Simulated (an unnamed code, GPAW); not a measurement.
# A Rh chain with an Al atom on top of one atom: relaxation, then transmission at several levels, part 2 of 4

Aim: the conductance of a Rh chain with an Al atom on top of one atom after relaxation, and whether geometry, basis or functional moves it most.

GPAW 26.7.0 and the unnamed code; unnamed-code plane waves; relaxation of the junction with the lead ends held (the session's first sound run).

So far. Step 2 (Relaxing the atoms): The relaxation lowered the energy of the cell by 1.05 eV.

**3. Plane-wave reference (PBE)**

Plane waves give the reference curve, free of the bias of atom-centred orbitals.

This step: unnamed-code plane waves; Landauer transmission by layers, zero bias (unnamed code).

input.yaml reads:

```yaml
crystal:
  lattice:
    - [9.0, 0.0, 0.0]
    - [0.0, 9.0, 0.0]
    - [0.0, 0.0, 39.1]
  atoms:
    - { symbol: Rh, position: [0.5, 0.5, 0.0294117647] }
    - { symbol: Rh, position: [0.5, 0.5, 0.0882352941] }
    - { symbol: Rh, position: [0.5, 0.5, 0.1470588235] }
    - { symbol: Rh, position: [0.5, 0.5, 0.2058823529] }
    - { symbol: Rh, position: [0.5, 0.5, 0.2647058824] }
    - { symbol: Rh, position: [0.5, 0.5, 0.3235294118] }
    - { symbol: Rh, position: [0.518290302, 0.4940832155, 0.3827939934] }
    - { symbol: Rh, position: [0.4839978685, 0.5051890085, 0.4433888611] }
    - { symbol: Rh, position: [0.3494684596, 0.502738075, 0.5000093574] }
    - { symbol: Al, position: [0.6061891637, 0.4970448962, 0.4999629186] }
    - { symbol: Rh, position: [0.4839854273, 0.498373645, 0.5565945643] }
    - { symbol: Rh, position: [0.5192717378, 0.5004709464, 0.617188269] }
    - { symbol: Rh, position: [0.5, 0.5, 0.6764705882] }
    - { symbol: Rh, position: [0.5, 0.5, 0.7352941176] }
    - { symbol: Rh, position: [0.5, 0.5, 0.7941176471] }
    - { symbol: Rh, position: [0.5, 0.5, 0.8529411765] }
    - { symbol: Rh, position: [0.5, 0.5, 0.9117647059] }
    - { symbol: Rh, position: [0.5, 0.5, 0.9705882353] }
kpoints:
  mp_grid: { grid: [1, 1, 2] }
hamiltonian:
  xc: pbe
scf:
  occupations: { method: fermi_dirac, width: 0.1 }
output:
  transmission:
    leads: [[0, 1]]
    e_range: [-2, 2]
    de: 0.025
    kmesh: [1, 1]
    reduced_basis: true
  write_potential: true
  write_density: true
  volumetric_format: npy
```

The run is started by

```sh
$ dft run input.yaml --threads 4 --pin off --max-ram 8192MiB --backend cpu --events-out ev --progress --plain --runs-dir out
```

Numbers of over 12 decimals in the logs are rounded to 6 here.

Output:

```text
[...]
Crystal: 18 atoms, lattice volume = 3167.100 Å³
Basis set: ecut = 420 eV, 61855 PW (Γ)
Bands: 176, of which v1, the nominal top of the filled ones, is band 146 counted from 1 (145 counted from 0)
Symmetry: 1 space group operations
[...]
k-points: 2
[...]
SCF iter   1: F=—  HF=-109334.752159 eV  |F-HF|=—  |Δ(HF+E_count)|=         —  Δρ=2.42e-2  dr2=1.79e2  ethr=1.77e-3  ⟨swp⟩=6.0  Hψ=1299  notcnv=0
[...]
SCF iter  13: F=-109332.796947 eV  HF=-109332.796947 eV  |F-HF|=6.37e-9  |Δ(HF+E_count)|=   5.53e-8  Δρ=6.68e-7  dr2=2.22e-8  ethr=3.42e-11  ⟨swp⟩=14.5  Hψ=878  notcnv=0
SCF 1 converged in 13 iterations: F = -109332.796947 eV  dr2 = 2.22e-8
[...]
transmission: 49 of 294 steps passed
transmission: 98 of 294 steps passed
[...]
transmission: 294 of 294 steps passed
WARN: The output density's exchange-correlation potential varies sharply where the density is thin. Do not read a vacuum level from v_tot or v_xc, or from such a field of the output density. On a cell that repeats whose density bears no net charge and no dipole along the vacuum's axis use v_es (v_loc + v_h of the components); under efield.dipole_correction with no amplitude use v_es + v_field, which holds any externa [...]
SCF converged after 13 iterations
Free energy (F): -109332.796947 eV
[...]
Internal energy: -109331.126049 eV  (E = F + TS)
E sigma→0 (E₀):  -109331.961498 eV
Entropy (-TS):   -1.670898 eV (-92.828 meV/atom)
Fermi energy:    -3.076532 eV
[...]
--- Band table (eV) ---
  k-point 0: bands = [... 142 lower, -3.2139, -3.2101, -3.1789, -3.1780, -3.0895, -3.0282, -2.9938, -2.9635, ... 26 higher]
  k-point 1: bands = [... 142 lower, -3.2159, -3.2076, -3.1799, -3.1757, -3.1028, -3.0762, -3.0357, -3.0064, ... 26 higher]
--- Transmission ---
  basis      : 717 plane waves across, 49 finite elements along
  points     : 1, standing for a mesh of 1 x 1
  filling    : by the input's occupations and mesh, since the crystals that have channels conduct as metals do. If one of these is a semiconductor, that mesh has misplaced its level
  energies   : 161 from -2.000000 to 2.000000 eV about the Fermi level, 0.025000 eV apart; the leads are filled to 0.000000 eV, and channels, transmission and decay are at 0.000000 eV
  crystal 0  : Rh1, at the sites [0, 1], period 2.3000 Å, over 27.60 Å; its Hamiltonian steps by up to 5.6 meV
    offset         : up to 0.0000 Å between an atom of the period and one for which it stands
    filled         : 69.6 meV over the level at which it is neutral
    channels       : 4.000000e0 a spin
    conductance    : 3.8877e14 S/m² at 300 K; may be off by some 0.0 % by where its bands' edges are placed, 14.6 % from the distance to neutral
  junction   : crystal 0 to crystal 0, 0.70 to 37.50 Å
    transmission   : 2.189458e0 a spin
    error estimate : 3.365955e-4 a spin from the reduction of the transverse basis, at the most 2.179452e-1 at -1.875000 eV
    conductance    : 2.1302e14 S/m² at 300 K (2.1310e14 on every other energy)
    error estimate : 0.0 % from the energy spacing and 0.0 % from band edges of the leads and from resonances (wavevectors taken as independent; lower de), 0.0 % from the reduction of the transverse basis, 2.3 % from the steps of its leads' Hamiltonians or their offsets (lay more layers), 12.9 % from the distance to neutral
    resistance     : 2.1222e-3 Ω µm² beyond half of each lead's own
```

Wall time 1.8 min (4 threads of Arm Neoverse V2, shared host); peak memory 4.9 GiB; 5.3 min of CPU time.

Reading the cycles: dr2 is the Hartree energy of the density residual (eV), the measure of convergence; HF is the Harris–Foulkes estimate of the energy, which meets the free energy F at convergence.

This step gave:

```yaml
free_energy: -109332.7969 eV
lead_level: 0 eV from the Fermi level
transmission_at_the_fermi_level_one_spin: 2.189
open_channels_of_the_lead_at_the_fermi_level_one_spin: 4
step_of_the_potential_along_the_lead: 5.6 meV
offset_of_the_lead: 0 Å
filling_of_the_lead_less_its_bulk_value_in_size: 69.6 meV
conductance: 2.227 G₀
```

One spin. Table of transmission, zone mean by energy, zero at the Fermi level:

| energy (eV) | transmission, zone mean |
| --- | --- |
| -2.000 | 1.68 |
| -1.900 | 1.84 |
| -1.800 | 1.94 |
| -1.600 | 1.38 |
| -1.400 | 1.04 |
| -1.200 | 1.40 |
| -1.000 | 2.91 |
| -0.825 | 3.16 |
| -0.800 | 3.15 |
| -0.600 | 3.02 |
| -0.400 | 3.00 |
| -0.200 | 2.83 |
| 0.000 | 2.19 |
| 0.200 | 2.04 |
| 0.400 | 1.99 |
| 0.600 | 1.91 |
| 0.800 | 1.84 |
| 1.000 | 1.51 |
| 1.200 | 0.976 |
| 1.400 | 0.987 |
| 1.600 | 0.995 |
| 1.800 | 0.999 |
| 2.000 | 1.000 |

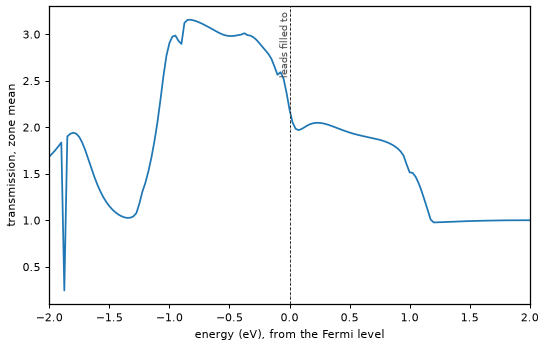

Transmission, zone mean, plotted against energy.

One spin. Open channels, zone mean against energy, zero at the Fermi level:

| energy (eV) | open channels, zone mean |
| --- | --- |
| -2.0000 | 3 |
| -1.7500 | 3 |
| -1.5000 | 3 |
| -1.2500 | 3 |
| -1.0000 | 5 |
| -0.7500 | 6 |
| -0.5000 | 6 |
| -0.2500 | 6 |
| 0.0000 | 4 |
| 0.2500 | 4 |
| 0.5000 | 4 |
| 0.7500 | 4 |
| 1.0000 | 3 |
| 1.2500 | 1 |
| 1.5000 | 1 |
| 1.7500 | 1 |
| 2.0000 | 1 |

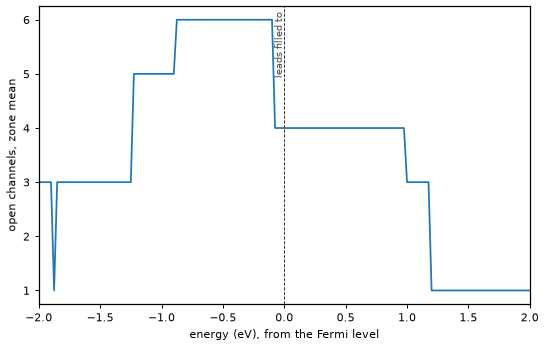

Open channels, zone mean against energy.

Crystal 0, spin -, k parallel (0, 0); distinct values, listed up to 1.5 1/Å. Im kz of the slowest decaying states against energy, zero at the Fermi level:

| energy (eV) | decay 1 (Å⁻¹) | decay 2 (Å⁻¹) | decay 3 (Å⁻¹) | decay 4 (Å⁻¹) |
| --- | --- | --- | --- | --- |
| -2.000 | 0.594 | 0.686 | 0.687 | 1.31 |
| -1.500 | 0.414 | 0.415 | 0.440 | 1.26 |
| -1.000 | 0.185 | 1.21 | 1.25 | 1.36 |
| -0.500 | 1.15 | 1.20 | 1.31 | 1.44 |
| 0.000 | 0.224 | 0.224 | 1.10 | 1.14 |
| 0.500 | 0.536 | 1.04 | 1.08 | 1.20 |
| 1.000 | 0.0505 | 0.685 | 0.685 | 0.980 |
| 1.500 | 0.132 | 0.132 | 0.278 | 0.784 |
| 2.000 | 0.180 | 0.180 | 0.380 | 0.855 |

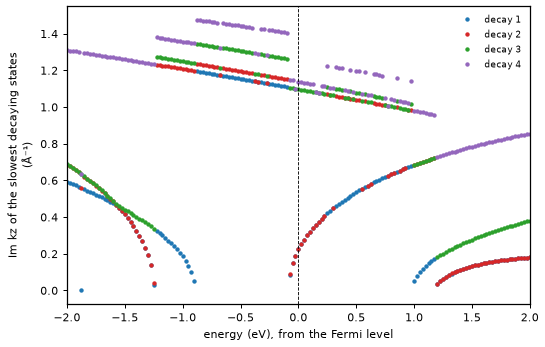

Im kz of the slowest decaying states, plotted against energy.

Crystal 0, spin -, k parallel (0, 0). Table of Re kz of states that move upwards by energy, zero at the Fermi level:

| energy (eV) | channel 1 (Å⁻¹) | channel 2 (Å⁻¹) | channel 3 (Å⁻¹) | channel 4 (Å⁻¹) | channel 5 (Å⁻¹) | channel 6 (Å⁻¹) |
| --- | --- | --- | --- | --- | --- | --- |
| -2.000 | -0.720 | -0.720 | 0.678 | - | - | - |
| -1.500 | -0.618 | -0.618 | 0.741 | - | - | - |
| -1.000 | -0.523 | -0.522 | 0.436 | 0.437 | 0.808 | - |
| -0.500 | -0.430 | -0.430 | 0.352 | 0.832 | 0.833 | 0.882 |
| 0.000 | -0.336 | -0.336 | 0.525 | 0.971 | - | - |
| 0.500 | -0.237 | -0.237 | 0.647 | 1.09 | - | - |
| 1.000 | -0.112 | -0.112 | 0.740 | - | - | - |
| 1.500 | 0.816 | - | - | - | - | - |
| 2.000 | 0.880 | - | - | - | - | - |

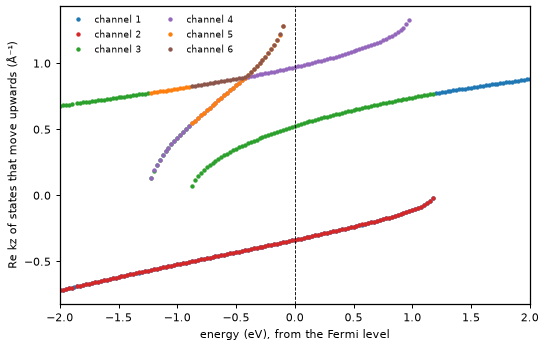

Re kz of states that move upwards, plotted against energy.

The electrostatic potential energy of an electron (with the applied field's), less the Fermi level, planar mean oscillates, so the rows of the table below give means over windows of 2.32 Å about each position, cut where the curve ends. Its first 14 maxima inside the range that stand out by 2 % of the span (Å: eV): 2.3: 4.89, 4.6: 4.88, 7.0: 4.88, 9.3: 4.86, 11.4: 4.84, 13.8: 4.81, 16.1: 4.64, 18.2: 4.04, 20.9: 4.04, 23.0: 4.64, 25.3: 4.81, 27.7: 4.84, 29.8: 4.86, 32.1: 4.88. Its first 14 minima: 1.2: 2.92, 3.5: 2.92, 5.8: 2.92, 8.1: 2.93, 10.3: 2.91, 12.6: 2.88, 14.9: 2.76, 17.4: 2.53, 19.6: 1.10, 21.7: 2.53, 24.2: 2.76, 26.5: 2.88, 28.8: 2.91, 31.0: 2.93.

Electrostatic potential energy of an electron (with the applied field's), less the Fermi level, planar mean against z; means over each step:

| z (Å) | electrostatic potential energy of an electron (with the applied field's), less the Fermi level, planar mean (eV) |
| --- | --- |
| 1.16 | 3.95 |
| 3.48 | 3.95 |
| 5.80 | 3.94 |
| 8.12 | 3.94 |
| 10.44 | 3.91 |
| 12.76 | 3.89 |
| 15.08 | 3.77 |
| 17.40 | 3.48 |
| 19.72 | 2.50 |
| 22.04 | 3.57 |
| 24.36 | 3.79 |
| 26.68 | 3.89 |
| 29.00 | 3.92 |
| 31.32 | 3.94 |
| 33.64 | 3.94 |
| 35.96 | 3.95 |
| 38.28 | 3.72 |

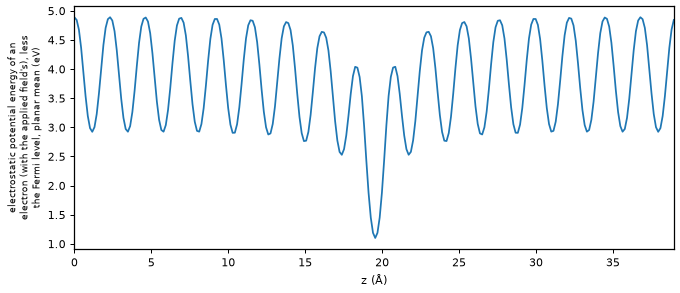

Electrostatic potential energy of an electron (with the applied field's), less the Fermi level, planar mean, plotted against z.

The valence density, planar mean oscillates, so the rows of the table below give means over windows of 2.32 Å about each position, cut where the curve ends. Its first 14 maxima inside the range that stand out by 2 % of the span (Å: e/Å³): 1.2: 0.202, 3.5: 0.202, 5.8: 0.201, 8.1: 0.200, 10.3: 0.199, 12.6: 0.201, 14.9: 0.200, 17.4: 0.200, 19.6: 0.212, 21.7: 0.200, 24.2: 0.200, 26.5: 0.201, 28.8: 0.199, 31.0: 0.200. Its first 14 minima: 2.3: 0.0219, 4.6: 0.0220, 7.0: 0.0221, 9.3: 0.0223, 11.4: 0.0222, 13.8: 0.0218, 16.2: 0.0200, 18.4: 0.0320, 20.7: 0.0320, 22.9: 0.0200, 25.3: 0.0217, 27.7: 0.0222, 29.8: 0.0223, 32.1: 0.0221.

The valence density, planar mean by z; means over each step:

| z (Å) | valence density, planar mean (e/Å³) |
| --- | --- |
| 1.16 | 0.0907 |
| 3.48 | 0.0907 |
| 5.80 | 0.0907 |
| 8.12 | 0.0907 |
| 10.44 | 0.0907 |
| 12.76 | 0.0906 |
| 15.08 | 0.0903 |
| 17.40 | 0.0935 |
| 19.72 | 0.103 |
| 22.04 | 0.0917 |
| 24.36 | 0.0905 |
| 26.68 | 0.0907 |
| 29.00 | 0.0907 |
| 31.32 | 0.0908 |
| 33.64 | 0.0907 |
| 35.96 | 0.0908 |
| 38.28 | 0.108 |

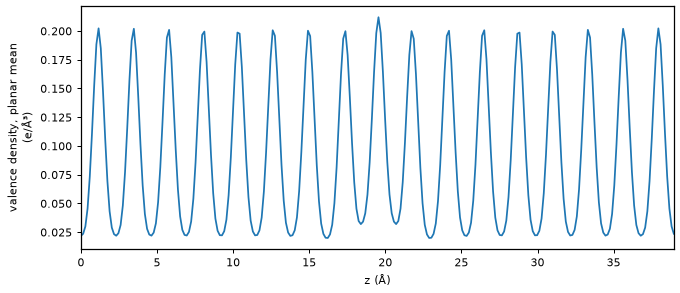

Valence density, planar mean, plotted against z.

The largest of the program's own error estimates on the conductance is 13 %. T at the Fermi level is 2.19 of 4 open channels a spin.

**4. GPAW, dzp**

The script solves lead and junction separately, takes H and S in the orbital basis, and joins semi-infinite leads through their self-energies; the dzp basis is the working standard.

This step: GPAW LCAO, PAW setups; Landauer transmission from Green's functions with principal layers (ASE), zero bias (GPAW 26.7.0).

run.py reads:

```python
import json
import numpy as np
from ase import Atoms
from ase.transport.calculators import TransportCalculator
from gpaw import GPAW, FermiDirac
from gpaw.lcao.tools import get_lcao_hamiltonian
from scipy.linalg import eigh

# The junction with lead layers at both ends, along the third cell vector
device = Atoms(
    ['Rh', 'Rh', 'Rh', 'Rh', 'Rh', 'Rh', 'Rh', 'Rh', 'Rh', 'Al', 'Rh', 'Rh', 'Rh', 'Rh', 'Rh', 'Rh', 'Rh', 'Rh'],
    positions=[
        [4.50000, 4.50000, 1.15000],
        [4.50000, 4.50000, 3.45000],
        [4.50000, 4.50000, 5.75000],
        [4.50000, 4.50000, 8.05000],
        [4.50000, 4.50000, 10.35000],
        [4.50000, 4.50000, 12.65000],
        [4.66461, 4.44675, 14.96725],
        [4.35598, 4.54670, 17.33650],
        [3.14522, 4.52464, 19.55037],
        [5.45570, 4.47340, 19.54855],
        [4.35587, 4.48536, 21.76285],
        [4.67345, 4.50424, 24.13206],
        [4.50000, 4.50000, 26.45000],
        [4.50000, 4.50000, 28.75000],
        [4.50000, 4.50000, 31.05000],
        [4.50000, 4.50000, 33.35000],
        [4.50000, 4.50000, 35.65000],
        [4.50000, 4.50000, 37.95000]],
    cell=[[9.0, 0.0, 0.0], [0.0, 9.0, 0.0], [0.0, 0.0, 39.1]],
    pbc=True)

# One principal layer of the lead: the first 5 atoms of the device
lead = Atoms(
    ['Rh', 'Rh', 'Rh', 'Rh', 'Rh'],
    positions=[
        [4.50000, 4.50000, 1.15000],
        [4.50000, 4.50000, 3.45000],
        [4.50000, 4.50000, 5.75000],
        [4.50000, 4.50000, 8.05000],
        [4.50000, 4.50000, 10.35000]],
    cell=[[9.0, 0.0, 0.0], [0.0, 9.0, 0.0], [0.0, 0.0, 11.5]],
    pbc=True)

settings = dict(mode='lcao', basis='dzp', xc='PBE', h=0.2,
                occupations=FermiDirac(0.1), maxiter=250,
                mixer=dict(beta=0.1, nmaxold=8, weight=100.0),
                convergence=dict(density=0.0001))
energies = np.arange(-2, 2 + 1e-9, 0.025)
eta = 0.0001
n1, n2 = 1, 1
# k and -k transmit alike, so half of the mesh across the current serves
mesh = [(i, j) for i in range(n1) for j in range(n2) if (i, j) <= (-i % n1, -j % n2)]
weights = np.array([1 if (i, j) == (-i % n1, -j % n2) else 2 for i, j in mesh]) / (n1 * n2)

# [... helper functions left out ...]
fermi_lead = ground_state(lead, (1, 1, 10), 'lead.txt')
fermi_device = ground_state(device, (1, 1, 2), 'device.txt')
# [... loop over the mesh left out, but for ...]
        # Shift the lead onto the potential of the device's first layer
        shift = ((H[:, 0, 0] - H0[:, 0, 0]) / S0[0, 0]).real.mean()
# [...]
kT = 8.617333e-5 * 300
bias = [0.1, 0.2, 0.5, 1.0, 1.5, 2.0]
# [... integrals and printing left out ...]
```

The run is started by

```sh
$ OMP_NUM_THREADS=1 OPENBLAS_NUM_THREADS=1 python run.py
```

Output:

```text
basis functions: device 472, principal layer 135
Fermi level: lead -3.7264 eV, device -3.5746 eV; lead shifted by -0.0005 eV
largest coupling past the next layer 2.07e-04 eV, largest misfit of the first layer 0.037 eV
  E-E_F (eV)   T (one spin)  [channel counts left out]
    -2.000    1.7087e+00
    -1.975    1.7423e+00
    -1.950    1.7786e+00
    -1.925    1.8168e+00
    -1.900    1.8552e+00
    -1.875    1.8910e+00
    -1.850    1.9202e+00
    -1.825    1.9380e+00
    -1.800    1.9389e+00
    -1.775    1.9185e+00
    -1.750    1.8752e+00
    -1.725    1.8107e+00
    -1.700    1.7306e+00
    -1.675    1.6419e+00
    -1.650    1.5520e+00
    -1.625    1.4664e+00
[...]
1.825    9.9828e-01
     1.850    9.9856e-01
     1.875    9.9878e-01
     1.900    9.9893e-01
     1.925    9.9900e-01
     1.950    9.9895e-01
     1.975    9.9849e-01
     2.000    9.8576e-01
conductance at 300 K: 2.2751 G0 a cell; thermopower 15.62 uV/K
current from the zero-bias T(E) at 0.1 V: 17.668 uA
current from the zero-bias T(E) at 0.2 V: 35.642 uA
current from the zero-bias T(E) at 0.5 V: 92.631 uA
current from the zero-bias T(E) at 1.0 V: 189.19 uA
current from the zero-bias T(E) at 1.5 V: 283.94 uA
current from the zero-bias T(E) at 2.0 V: 371.04 uA
```

This step gave:

| Property | Result |
| --- | --- |
| conductance | 2.275 G₀ |
| largest coupling past the next principal layer | 2.07e-4 eV |
| largest misfit of the first principal layer | 0.03725 eV |
| shift that aligns the lead | -5.19e-4 eV |
| basis functions of the junction | 472 |
| basis functions of a principal layer | 135 |
| transmission at the Fermi level (one spin) | 2.275 |

One spin. Transmission, zone mean against energy, zero at the Fermi level:

| energy (eV) | transmission, zone mean |
| --- | --- |
| -2.0000 | 1.71 |
| -1.8000 | 1.94 |
| -1.7500 | 1.88 |
| -1.5000 | 1.16 |
| -1.2500 | 0.951 |
| -1.0000 | 2.02 |
| -0.8250 | 3.30 |
| -0.7500 | 3.15 |
| -0.5000 | 2.99 |
| -0.2500 | 2.99 |
| 0.0000 | 2.27 |
| 0.2500 | 2.07 |
| 0.5000 | 1.92 |
| 0.7500 | 1.76 |
| 1.0000 | 1.47 |
| 1.2500 | 0.974 |
| 1.5000 | 0.989 |
| 1.7500 | 0.997 |
| 2.0000 | 0.986 |

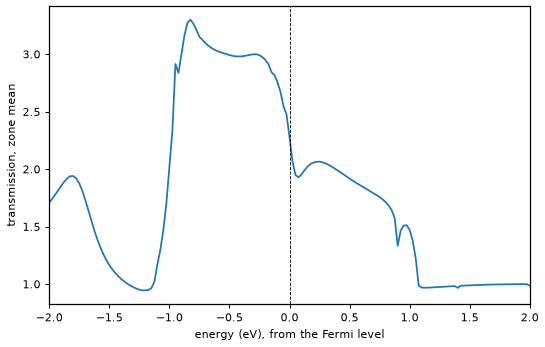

Transmission, zone mean, plotted against energy.

Not self-consistent under bias; the bias window is split evenly. Current through one cell, from the zero-bias transmission against bias:

| bias (V) | current through one cell, from the zero-bias transmission (μA) |
| --- | --- |
| 0.100 | 17.7 |
| 0.200 | 35.6 |
| 0.500 | 92.6 |
| 1.000 | 189 |
| 1.500 | 284 |
| 2.000 | 371 |

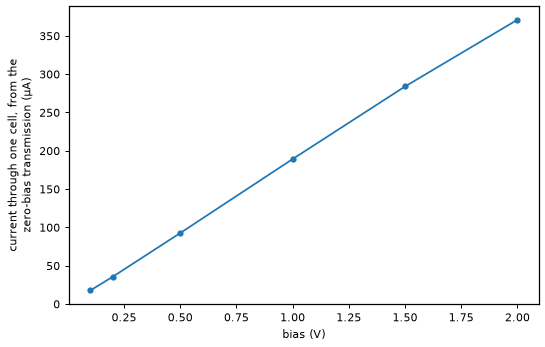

Current through one cell, from the zero-bias transmission, plotted against bias.

The transmission of the three most open eigenchannels by energy, zero at the Fermi level:

| energy (eV) | channel 1 | channel 2 | channel 3 |
| --- | --- | --- | --- |
| -2.0000 | 0.997 | 0.671 | 0.0411 |
| -1.7500 | 0.960 | 0.889 | 0.0267 |
| -1.5000 | 0.951 | 0.205 | 0.00840 |
| -1.2500 | 0.895 | 0.0489 | 0.00700 |
| -1.0000 | 0.935 | 0.502 | 0.394 |
| -0.7500 | 0.996 | 0.988 | 0.662 |
| -0.5000 | 0.990 | 0.956 | 0.778 |
| -0.2500 | 0.978 | 0.968 | 0.830 |
| 0.0000 | 0.878 | 0.760 | 0.453 |
| 0.2500 | 0.882 | 0.607 | 0.539 |
| 0.5000 | 0.849 | 0.674 | 0.366 |
| 0.7500 | 0.812 | 0.743 | 0.191 |
| 1.0000 | 0.978 | 0.448 | 0.0442 |
| 1.2500 | 0.974 | 5.3e-6 | 6.9e-12 |
| 1.5000 | 0.989 | 5.4e-6 | 0 |
| 1.7500 | 0.997 | 5.5e-6 | 0 |
| 2.0000 | 0.986 | 5.6e-6 | 2.6e-11 |

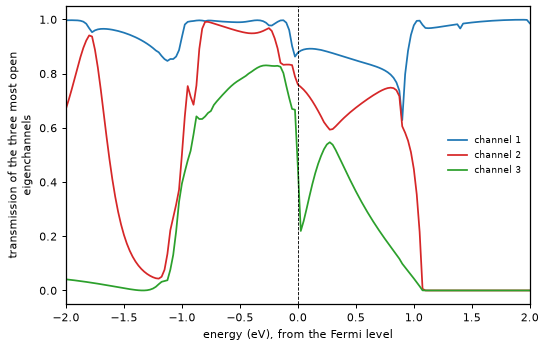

Transmission of the three most open eigenchannels, plotted against energy.

At the Fermi level T is 2.27 against 2.19 in plane waves. Couplings past the next layer reach 2.1e-4 eV, small enough to drop; the matrix elements of the cell's first layer differ from the bulk lead's by up to 0.037 eV. That layer keeps its own values in the calculation, and only beyond it is the lead taken as perfect. The Fermi levels of lead and junction count from different zeros of potential, one for each periodic cell; with both set to zero, the small remaining shift is what aligns them. By hand: G = 2.275 × 77.48 μS = 176 μS, a resistance of 5.67 kΩ; at 0.1 V a linear junction would pass 17.6 μA, and the integral over the bias window gives 17.7 μA.

(Continued in part 3 of 4.)

[Logs are printed without paths, hosts, clocks, repeated set-up lines and the standing remarks that a program may print on its own settings, such as how far it seeks lower states.]

[Hosts, paths, dates, database ids (printed as entryN), source tags and the programs' standing remarks are cut or masked in the printed files.]
